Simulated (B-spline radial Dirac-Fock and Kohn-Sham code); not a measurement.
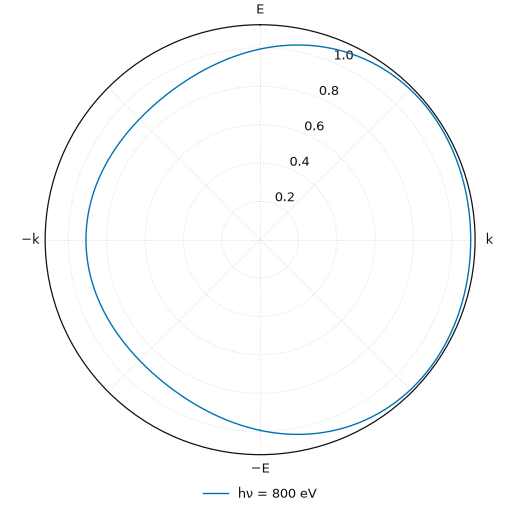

**Figure.** Angular distribution of photoelectrons from O4 (5d3/2) in the plane of the polarisation E (up) and the photon direction k (right), relative to an isotropic one. It refers to the lawrencium atom. Computed with a B-spline radial code: a Dirac–Hartree–Slater potential; 1 + βP₂(cos θ) + (δ + γ cos²θ) sin θ cos φ with E1 and E1–E2 terms. Open shells are averaged over j.

At 800 eV, β = −0.006, γ = 0.118 and δ = 0.095. At 800 eV the emission 45° forward of E is 1.2 times that 45° backward, and the lobe peaks 53° from E towards k.
